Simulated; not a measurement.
C$_{2}$H$_{9}$BO$_{2}$Si: molecular dynamics (part 1 of 3)

The run: molecular dynamics of C$_{2}$H$_{9}$BO$_{2}$Si, SMILES COB(O)[SiH2]C. Method and program: RKS PBE0-D4/STO-3G.

It belongs to a series of runs on one base structure; here: dynamics from the start. Figures and captions count atoms from 1; the log counts them from 0 in places.

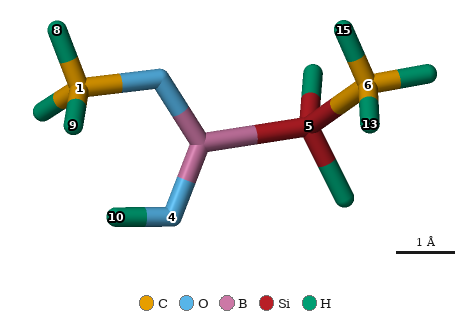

Figure 1. The input geometry (stick view, seen at a tilt; atoms are numbered from 1 in the order of the input). Bond lengths as drawn: B–O 1.37 to 1.38 Å, B–Si 1.97 Å, C–H 1.09 to 1.11 Å, C–O 1.46 Å, C–Si 1.88 Å, H–O 1.01 Å and H–Si 1.45 Å.

Results in brief

- outcome: finished
- mean temperature over the second half: 480 K
- trajectory: 250 steps, 62.5 fs
- ensemble: nvt_nose_hoover
- temperature in the input: 700.0 K
- time step: 0.25 fs
- potential energy (last step): −14678.9125 eV
- mean-field energy (last step): −14678.6674 eV
- largest force (length of the vector) (last step): 3.622 eV/Å
- hardware: 1 thread of Arm Neoverse V1, 24 GiB of memory available, shared host
- wall time: 10 min
- peak memory: 0.098 GiB

So short a trajectory is not equilibrated. The temperature stays far from the 700 K of the thermostat over the second half: the run isn't equilibrated.

Input
```yaml
crystal:
  periodic: [false, false, false]
  atoms:
    - { symbol: C, position_ang: [-1.680584, -1.977307, 0.226453] }
    - { symbol: O, position_ang: [-0.854373, -0.917875, -0.337393] }
    - { symbol: B, position_ang: [0.325561, -0.594482, 0.301576] }
    - { symbol: O, position_ang: [0.796376, -1.192222, 1.440773] }
    - { symbol: Si, position_ang: [1.395702, 0.848057, -0.509693] }
    - { symbol: C, position_ang: [0.454164, 2.468987, -0.559539] }
    - { symbol: H, position_ang: [-1.160185, -2.95508, 0.255751] }
    - { symbol: H, position_ang: [-2.564408, -2.084975, -0.426426] }
    - { symbol: H, position_ang: [-2.040074, -1.73928, 1.247139] }
    - { symbol: H, position_ang: [0.150879, -1.911029, 1.747065] }
    - { symbol: H, position_ang: [2.624491, 1.058851, 0.221163] }
    - { symbol: H, position_ang: [1.767437, 0.509022, -1.86566] }
    - { symbol: H, position_ang: [0.199357, 2.813993, 0.446997] }
    - { symbol: H, position_ang: [1.043935, 3.25619, -1.039007] }
    - { symbol: H, position_ang: [-0.479978, 2.36635, -1.119798] }
basis:
  gaussian: { orbitals: STO-3G }
hamiltonian:
  xc: pbe0
  dispersion: d4
md:
  timestep: 0.25
  n_steps: 250
  ensemble: nvt_nose_hoover
  temperature: 700.0
  initial_velocities: maxwell_boltzmann
  seed: 626915
scf:
  lower_state_search: "off"
```

Command:
```bash
dft run input.yaml --threads 1 --pin off --max-ram 2048MiB --backend cpu --events-out ev --progress --plain --runs-dir out
```

The program's output
```
Engine: dft, aarch64-unknown-linux-gnu
Functional definition: PBE0
  parameter a = 0.25
  parameter kappa = 0.804
  parameter beta = 0.06672455060314922
  exchange = (1 - a)*pbe_x(kappa = kappa, mu = beta*pi^2/3) + a*exact_x
  correlation = pbe_c(beta = beta)
these checks for a lower state are left out or cut short: stability, starts, cluster_reference, orbital_swaps, neighbouring_geometries, increment
628 factors; integrals over basis functions are off by at most 1.5e-5 eV
mean field evaluation 1: about -14677.7713 eV, gradient 2.2e1 eV
mean field evaluation 2: about -14677.9209 eV, gradient 2.2e1 eV
mean field evaluation 4: about -14679.2580 eV, gradient 9.0e-1 eV
mean field evaluation 8: about -14679.2040 eV, gradient 3.6e-2 eV
mean field -14679.20397649 eV, -539.4507962143 hartree, gradient 5.2e-6 eV, S^2 0.000000; 0 other end points of the search recorded, 0 dependent functions left out
the calculation of the forces begins
reference -14679.20399830 eV, -539.4507970157 hartree; 28, 28 occupied and 15, 15 virtual orbitals, 628 factors
md step     0: t =     0.00 fs  T =   700.0 K  F+E_penalty+E_count = -14679.45271163 eV  E_kin = 1.176266 eV  conserved = -14678.27644563 eV  (13 SCF iters)
these checks for a lower state are left out or cut short: stability, starts, cluster_reference, orbital_swaps, neighbouring_geometries, increment
628 factors; integrals over basis functions are off by at most 1.5e-5 eV
mean field evaluation 16: about -14679.2530 eV, gradient 5.7e-1 eV
mean field -14679.19924656 eV, -539.4506223925 hartree, gradient 2.7e-6 eV, S^2 0.000000; 0 other end points of the search recorded, 0 dependent functions left out
the calculation of the forces begins
reference -14679.19926837 eV, -539.4506231939 hartree; 28, 28 occupied and 15, 15 virtual orbitals, 628 factors
md step     1: t =     0.25 fs  T =   697.3 K  F+E_penalty+E_count = -14679.44809153 eV  E_kin = 1.171660 eV  conserved = -14678.27643194 eV  (19 SCF iters)
[... from here on the SCF iterations and repeated set-up lines of each step are left out, up to the last step ...]
md step     2: t =     0.50 fs  T =   689.3 K  F+E_penalty+E_count = -14679.43462872 eV  E_kin = 1.158249 eV  conserved = -14678.27637953 eV  (19 SCF iters)
md step     3: t =     0.75 fs  T =   676.6 K  F+E_penalty+E_count = -14679.41317573 eV  E_kin = 1.136883 eV  conserved = -14678.27629266 eV  (19 SCF iters)
md step     4: t =     1.00 fs  T =   659.9 K  F+E_penalty+E_count = -14679.38512760 eV  E_kin = 1.108949 eV  conserved = -14678.27617952 eV  (19 SCF iters)
md step     5: t =     1.25 fs  T =   640.5 K  F+E_penalty+E_count = -14679.35229224 eV  E_kin = 1.076243 eV  conserved = -14678.27605162 eV  (19 SCF iters)
md step     6: t =     1.50 fs  T =   619.4 K  F+E_penalty+E_count = -14679.31670826 eV  E_kin = 1.040791 eV  conserved = -14678.27592269 eV  (19 SCF iters)
md step     7: t =     1.75 fs  T =   597.9 K  F+E_penalty+E_count = -14679.28043010 eV  E_kin = 1.004633 eV  conserved = -14678.27580646 eV  (19 SCF iters)
md step     8: t =     2.00 fs  T =   577.0 K  F+E_penalty+E_count = -14679.24531015 eV  E_kin = 0.969610 eV  conserved = -14678.27571552 eV  (19 SCF iters)
md step     9: t =     2.25 fs  T =   557.7 K  F+E_penalty+E_count = -14679.21280623 eV  E_kin = 0.937171 eV  conserved = -14678.27565829 eV  (19 SCF iters)
md step    10: t =     2.50 fs  T =   540.5 K  F+E_penalty+E_count = -14679.18384732 eV  E_kin = 0.908241 eV  conserved = -14678.27563825 eV  (19 SCF iters)
md step    11: t =     2.75 fs  T =   525.6 K  F+E_penalty+E_count = -14679.15877596 eV  E_kin = 0.883166 eV  conserved = -14678.27565368 eV  (19 SCF iters)
md step    12: t =     3.00 fs  T =   512.8 K  F+E_penalty+E_count = -14679.13737408 eV  E_kin = 0.861735 eV  conserved = -14678.27569795 eV  (19 SCF iters)
md step    13: t =     3.25 fs  T =   501.8 K  F+E_penalty+E_count = -14679.11896448 eV  E_kin = 0.843279 eV  conserved = -14678.27576072 eV  (19 SCF iters)
md step    14: t =     3.50 fs  T =   492.1 K  F+E_penalty+E_count = -14679.10256793 eV  E_kin = 0.826832 eV  conserved = -14678.27583051 eV  (19 SCF iters)
md step    15: t =     3.75 fs  T =   482.8 K  F+E_penalty+E_count = -14679.08708482 eV  E_kin = 0.811306 eV  conserved = -14678.27589580 eV  (19 SCF iters)
md step    16: t =     4.00 fs  T =   473.5 K  F+E_penalty+E_count = -14679.07147501 eV  E_kin = 0.795669 eV  conserved = -14678.27594738 eV  (12 SCF iters)
md step    17: t =     4.25 fs  T =   463.6 K  F+E_penalty+E_count = -14679.05490741 eV  E_kin = 0.779099 eV  conserved = -14678.27597796 eV  (12 SCF iters)
md step    18: t =     4.50 fs  T =   452.9 K  F+E_penalty+E_count = -14679.03686891 eV  E_kin = 0.761084 eV  conserved = -14678.27598458 eV  (13 SCF iters)
md step    19: t =     4.75 fs  T =   441.3 K  F+E_penalty+E_count = -14679.01721902 eV  E_kin = 0.741484 eV  conserved = -14678.27596707 eV  (12 SCF iters)
md step    20: t =     5.00 fs  T =   428.8 K  F+E_penalty+E_count = -14678.99619712 eV  E_kin = 0.720537 eV  conserved = -14678.27592785 eV  (12 SCF iters)
md step    21: t =     5.25 fs  T =   415.9 K  F+E_penalty+E_count = -14678.97438727 eV  E_kin = 0.698821 eV  conserved = -14678.27587118 eV  (12 SCF iters)
md step    22: t =     5.50 fs  T =   403.0 K  F+E_penalty+E_count = -14678.95265184 eV  E_kin = 0.677194 eV  conserved = -14678.27580300 eV  (12 SCF iters)
md step    23: t =     5.75 fs  T =   390.8 K  F+E_penalty+E_count = -14678.93204225 eV  E_kin = 0.656700 eV  conserved = -14678.27572955 eV  (12 SCF iters)
md step    24: t =     6.00 fs  T =   380.0 K  F+E_penalty+E_count = -14678.91369914 eV  E_kin = 0.638474 eV  conserved = -14678.27565732 eV  (12 SCF iters)
md step    25: t =     6.25 fs  T =   371.1 K  F+E_penalty+E_count = -14678.89874784 eV  E_kin = 0.623635 eV  conserved = -14678.27559242 eV  (12 SCF iters)
md step    26: t =     6.50 fs  T =   364.9 K  F+E_penalty+E_count = -14678.88819799 eV  E_kin = 0.613186 eV  conserved = -14678.27554099 eV  (12 SCF iters)
md step    27: t =     6.75 fs  T =   361.8 K  F+E_penalty+E_count = -14678.88285034 eV  E_kin = 0.607925 eV  conserved = -14678.27550766 eV  (12 SCF iters)
md step    28: t =     7.00 fs  T =   362.0 K  F+E_penalty+E_count = -14678.88322035 eV  E_kin = 0.608363 eV  conserved = -14678.27549599 eV  (12 SCF iters)
md step    29: t =     7.25 fs  T =   365.8 K  F+E_penalty+E_count = -14678.88948135 eV  E_kin = 0.614672 eV  conserved = -14678.27550804 eV  (12 SCF iters)
md step    30: t =     7.50 fs  T =   372.9 K  F+E_penalty+E_count = -14678.90143262 eV  E_kin = 0.626652 eV  conserved = -14678.27554394 eV  (12 SCF iters)
md step    31: t =     7.75 fs  T =   383.1 K  F+E_penalty+E_count = -14678.91849658 eV  E_kin = 0.643728 eV  conserved = -14678.27560195 eV  (12 SCF iters)
md step    32: t =     8.00 fs  T =   395.7 K  F+E_penalty+E_count = -14678.93974544 eV  E_kin = 0.664977 eV  conserved = -14678.27567813 eV  (12 SCF iters)
md step    33: t =     8.25 fs  T =   410.1 K  F+E_penalty+E_count = -14678.96395909 eV  E_kin = 0.689183 eV  conserved = -14678.27576824 eV  (12 SCF iters)
md step    34: t =     8.50 fs  T =   425.5 K  F+E_penalty+E_count = -14678.98970402 eV  E_kin = 0.714920 eV  conserved = -14678.27586552 eV  (12 SCF iters)
md step    35: t =     8.75 fs  T =   440.8 K  F+E_penalty+E_count = -14679.01543603 eV  E_kin = 0.740650 eV  conserved = -14678.27596288 eV  (19 SCF iters)
md step    36: t =     9.00 fs  T =   455.2 K  F+E_penalty+E_count = -14679.03961213 eV  E_kin = 0.764839 eV  conserved = -14678.27605291 eV  (19 SCF iters)
md step    37: t =     9.25 fs  T =   467.8 K  F+E_penalty+E_count = -14679.06080635 eV  E_kin = 0.786067 eV  conserved = -14678.27612866 eV  (19 SCF iters)
md step    38: t =     9.50 fs  T =   478.0 K  F+E_penalty+E_count = -14679.07781930 eV  E_kin = 0.803139 eV  conserved = -14678.27618442 eV  (19 SCF iters)
md step    39: t =     9.75 fs  T =   485.1 K  F+E_penalty+E_count = -14679.08977158 eV  E_kin = 0.815181 eV  conserved = -14678.27621514 eV  (19 SCF iters)
md step    40: t =    10.00 fs  T =   489.0 K  F+E_penalty+E_count = -14679.09617706 eV  E_kin = 0.821708 eV  conserved = -14678.27621888 eV  (19 SCF iters)
md step    41: t =    10.25 fs  T =   489.6 K  F+E_penalty+E_count = -14679.09698128 eV  E_kin = 0.822665 eV  conserved = -14678.27619490 eV  (19 SCF iters)
md step    42: t =    10.50 fs  T =   487.1 K  F+E_penalty+E_count = -14679.09256708 eV  E_kin = 0.818432 eV  conserved = -14678.27614539 eV  (19 SCF iters)
md step    43: t =    10.75 fs  T =   481.9 K  F+E_penalty+E_count = -14679.08371797 eV  E_kin = 0.809787 eV  conserved = -14678.27607499 eV  (19 SCF iters)
md step    44: t =    11.00 fs  T =   474.8 K  F+E_penalty+E_count = -14679.07154177 eV  E_kin = 0.797830 eV  conserved = -14678.27599129 eV  (19 SCF iters)
md step    45: t =    11.25 fs  T =   466.5 K  F+E_penalty+E_count = -14679.05735614 eV  E_kin = 0.783868 eV  conserved = -14678.27590387 eV  (19 SCF iters)
md step    46: t =    11.50 fs  T =   457.8 K  F+E_penalty+E_count = -14679.04254447 eV  E_kin = 0.769276 eV  conserved = -14678.27582123 eV  (19 SCF iters)
md step    47: t =    11.75 fs  T =   449.5 K  F+E_penalty+E_count = -14679.02840451 eV  E_kin = 0.755342 eV  conserved = -14678.27575349 eV  (19 SCF iters)
md step    48: t =    12.00 fs  T =   442.2 K  F+E_penalty+E_count = -14679.01599658 eV  E_kin = 0.743118 eV  conserved = -14678.27570890 eV  (19 SCF iters)
md step    49: t =    12.25 fs  T =   436.4 K  F+E_penalty+E_count = -14679.00602032 eV  E_kin = 0.733298 eV  conserved = -14678.27569242 eV  (19 SCF iters)
md step    50: t =    12.50 fs  T =   432.1 K  F+E_penalty+E_count = -14678.99873771 eV  E_kin = 0.726145 eV  conserved = -14678.27570528 eV  (19 SCF iters)
md step    51: t =    12.75 fs  T =   429.3 K  F+E_penalty+E_count = -14678.99395436 eV  E_kin = 0.721467 eV  conserved = -14678.27574452 eV  (19 SCF iters)
md step    52: t =    13.00 fs  T =   427.7 K  F+E_penalty+E_count = -14678.99106433 eV  E_kin = 0.718665 eV  conserved = -14678.27580376 eV  (19 SCF iters)
md step    53: t =    13.25 fs  T =   426.6 K  F+E_penalty+E_count = -14678.98915059 eV  E_kin = 0.716832 eV  conserved = -14678.27587415 eV  (19 SCF iters)
md step    54: t =    13.50 fs  T =   425.4 K  F+E_penalty+E_count = -14678.98712465 eV  E_kin = 0.714888 eV  conserved = -14678.27594502 eV  (19 SCF iters)
md step    55: t =    13.75 fs  T =   423.6 K  F+E_penalty+E_count = -14678.98388574 eV  E_kin = 0.711744 eV  conserved = -14678.27600704 eV  (19 SCF iters)
md step    56: t =    14.00 fs  T =   420.4 K  F+E_penalty+E_count = -14678.97847063 eV  E_kin = 0.706443 eV  conserved = -14678.27605218 eV  (19 SCF iters)
md step    57: t =    14.25 fs  T =   415.6 K  F+E_penalty+E_count = -14678.97018596 eV  E_kin = 0.698289 eV  conserved = -14678.27608287 eV  (19 SCF iters)
md step    58: t =    14.50 fs  T =   408.8 K  F+E_penalty+E_count = -14678.95866037 eV  E_kin = 0.686927 eV  conserved = -14678.27608148 eV  (19 SCF iters)
md step    59: t =    14.75 fs  T =   400.1 K  F+E_penalty+E_count = -14678.94392672 eV  E_kin = 0.672382 eV  conserved = -14678.27605647 eV  (19 SCF iters)
md step    60: t =    15.00 fs  T =   389.8 K  F+E_penalty+E_count = -14678.92638128 eV  E_kin = 0.655044 eV  conserved = -14678.27601132 eV  (18 SCF iters)
md step    61: t =    15.25 fs  T =   378.3 K  F+E_penalty+E_count = -14678.90674079 eV  E_kin = 0.635626 eV  conserved = -14678.27595104 eV  (19 SCF iters)
md step    62: t =    15.50 fs  T =   366.0 K  F+E_penalty+E_count = -14678.88596490 eV  E_kin = 0.615078 eV  conserved = -14678.27588465 eV  (13 SCF iters)
md step    63: t =    15.75 fs  T =   353.8 K  F+E_penalty+E_count = -14678.86514464 eV  E_kin = 0.594488 eV  conserved = -14678.27581319 eV  (13 SCF iters)
md step    64: t =    16.00 fs  T =   342.2 K  F+E_penalty+E_count = -14678.84541080 eV  E_kin = 0.574978 eV  conserved = -14678.27574648 eV  (13 SCF iters)
md step    65: t =    16.25 fs  T =   331.8 K  F+E_penalty+E_count = -14678.82781496 eV  E_kin = 0.557594 eV  conserved = -14678.27569076 eV  (13 SCF iters)
md step    66: t =    16.50 fs  T =   323.3 K  F+E_penalty+E_count = -14678.81323592 eV  E_kin = 0.543211 eV  conserved = -14678.27565086 eV  (12 SCF iters)
md step    67: t =    16.75 fs  T =   316.9 K  F+E_penalty+E_count = -14678.80230280 eV  E_kin = 0.532454 eV  conserved = -14678.27562985 eV  (12 SCF iters)
md step    68: t =    17.00 fs  T =   312.8 K  F+E_penalty+E_count = -14678.79534366 eV  E_kin = 0.525653 eV  conserved = -14678.27562899 eV  (12 SCF iters)
md step    69: t =    17.25 fs  T =   311.1 K  F+E_penalty+E_count = -14678.79236304 eV  E_kin = 0.522812 eV  conserved = -14678.27564759 eV  (12 SCF iters)
md step    70: t =    17.50 fs  T =   311.6 K  F+E_penalty+E_count = -14678.79305078 eV  E_kin = 0.523626 eV  conserved = -14678.27568403 eV  (12 SCF iters)
md step    71: t =    17.75 fs  T =   313.9 K  F+E_penalty+E_count = -14678.79681628 eV  E_kin = 0.527508 eV  conserved = -14678.27573426 eV  (12 SCF iters)
md step    72: t =    18.00 fs  T =   317.6 K  F+E_penalty+E_count = -14678.80284942 eV  E_kin = 0.533654 eV  conserved = -14678.27579332 eV  (12 SCF iters)
md step    73: t =    18.25 fs  T =   322.0 K  F+E_penalty+E_count = -14678.81019681 eV  E_kin = 0.541118 eV  conserved = -14678.27585555 eV  (12 SCF iters)
md step    74: t =    18.50 fs  T =   326.6 K  F+E_penalty+E_count = -14678.81784872 eV  E_kin = 0.548893 eV  conserved = -14678.27591627 eV  (12 SCF iters)
md step    75: t =    18.75 fs  T =   330.9 K  F+E_penalty+E_count = -14678.82482366 eV  E_kin = 0.556005 eV  conserved = -14678.27597019 eV  (12 SCF iters)
md step    76: t =    19.00 fs  T =   334.2 K  F+E_penalty+E_count = -14678.83024990 eV  E_kin = 0.561585 eV  conserved = -14678.27601312 eV  (12 SCF iters)
md step    77: t =    19.25 fs  T =   336.2 K  F+E_penalty+E_count = -14678.83343281 eV  E_kin = 0.564941 eV  conserved = -14678.27604207 eV  (12 SCF iters)
md step    78: t =    19.50 fs  T =   336.6 K  F+E_penalty+E_count = -14678.83390451 eV  E_kin = 0.565606 eV  conserved = -14678.27605503 eV  (13 SCF iters)
md step    79: t =    19.75 fs  T =   335.3 K  F+E_penalty+E_count = -14678.83145437 eV  E_kin = 0.563369 eV  conserved = -14678.27605164 eV  (14 SCF iters)
md step    80: t =    20.00 fs  T =   332.2 K  F+E_penalty+E_count = -14678.82613714 eV  E_kin = 0.558283 eV  conserved = -14678.27603268 eV  (14 SCF iters)
md step    81: t =    20.25 fs  T =   327.7 K  F+E_penalty+E_count = -14678.81826162 eV  E_kin = 0.550654 eV  conserved = -14678.27600038 eV  (14 SCF iters)
md step    82: t =    20.50 fs  T =   322.0 K  F+E_penalty+E_count = -14678.80835937 eV  E_kin = 0.541009 eV  conserved = -14678.27595677 eV  (14 SCF iters)
md step    83: t =    20.75 fs  T =   315.4 K  F+E_penalty+E_count = -14678.79714238 eV  E_kin = 0.530057 eV  conserved = -14678.27590573 eV  (14 SCF iters)
md step    84: t =    21.00 fs  T =   308.6 K  F+E_penalty+E_count = -14678.78544571 eV  E_kin = 0.518628 eV  conserved = -14678.27585103 eV  (14 SCF iters)
md step    85: t =    21.25 fs  T =   302.1 K  F+E_penalty+E_count = -14678.77416484 eV  E_kin = 0.507614 eV  conserved = -14678.27579695 eV  (14 SCF iters)
md step    86: t =    21.50 fs  T =   296.3 K  F+E_penalty+E_count = -14678.76418698 eV  E_kin = 0.497896 eV  conserved = -14678.27574775 eV  (14 SCF iters)
md step    87: t =    21.75 fs  T =   291.8 K  F+E_penalty+E_count = -14678.75632039 eV  E_kin = 0.490281 eV  conserved = -14678.27570779 eV  (14 SCF iters)
md step    88: t =    22.00 fs  T =   288.9 K  F+E_penalty+E_count = -14678.75122402 eV  E_kin = 0.485424 eV  conserved = -14678.27568116 eV  (13 SCF iters)
md step    89: t =    22.25 fs  T =   287.9 K  F+E_penalty+E_count = -14678.74934258 eV  E_kin = 0.483768 eV  conserved = -14678.27567114 eV  (12 SCF iters)
md step    90: t =    22.50 fs  T =   288.9 K  F+E_penalty+E_count = -14678.75085175 eV  E_kin = 0.485489 eV  conserved = -14678.27567696 eV  (13 SCF iters)
md step    91: t =    22.75 fs  T =   291.9 K  F+E_penalty+E_count = -14678.75563912 eV  E_kin = 0.490473 eV  conserved = -14678.27570406 eV  (13 SCF iters)
md step    92: t =    23.00 fs  T =   296.5 K  F+E_penalty+E_count = -14678.76328894 eV  E_kin = 0.498310 eV  conserved = -14678.27574731 eV  (13 SCF iters)
md step    93: t =    23.25 fs  T =   302.5 K  F+E_penalty+E_count = -14678.77312487 eV  E_kin = 0.508336 eV  conserved = -14678.27579563 eV  (13 SCF iters)
md step    94: t =    23.50 fs  T =   309.3 K  F+E_penalty+E_count = -14678.78430741 eV  E_kin = 0.519706 eV  conserved = -14678.27585525 eV  (14 SCF iters)
md step    95: t =    23.75 fs  T =   316.3 K  F+E_penalty+E_count = -14678.79589844 eV  E_kin = 0.531497 eV  conserved = -14678.27591214 eV  (14 SCF iters)
md step    96: t =    24.00 fs  T =   323.0 K  F+E_penalty+E_count = -14678.80700409 eV  E_kin = 0.542821 eV  conserved = -14678.27595923 eV  (14 SCF iters)
md step    97: t =    24.25 fs  T =   329.1 K  F+E_penalty+E_count = -14678.81687975 eV  E_kin = 0.552940 eV  conserved = -14678.27599091 eV  (14 SCF iters)
md step    98: t =    24.50 fs  T =   334.1 K  F+E_penalty+E_count = -14678.82501825 eV  E_kin = 0.561350 eV  conserved = -14678.27600339 eV  (14 SCF iters)
md step    99: t =    24.75 fs  T =   337.9 K  F+E_penalty+E_count = -14678.83120453 eV  E_kin = 0.567834 eV  conserved = -14678.27599719 eV  (13 SCF iters)
md step   100: t =    25.00 fs  T =   340.7 K  F+E_penalty+E_count = -14678.83552204 eV  E_kin = 0.572473 eV  conserved = -14678.27597355 eV  (13 SCF iters)
```
